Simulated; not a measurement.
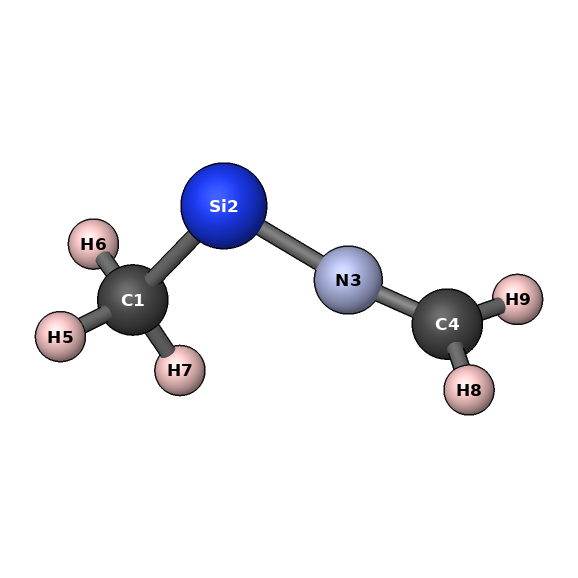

The questions are on Mulliken charges. The computed structure is the end point of a PBE-D4/def2-SVP optimisation. No frequency run is at hand to confirm it as a minimum. Properties computed with RKS PBE-D4/def2-SVP.

Give the Mulliken charges atom by atom.

```tsv
atom	value (e)
C1	−0.31
Si2	0.21
N3	−0.19
C4	−0.01
H5	0.07
H6	0.06
H7	0.06
H8	0.06
H9	0.06
```

Mulliken values depend strongly on the basis set and can even reverse the polarity of a bond.

Run time: the run behind this (9 atoms in its input) took 24 s of wall time on 2 threads of Arm Neoverse V1. The host was shared, so the time is rough. The program was a development build.
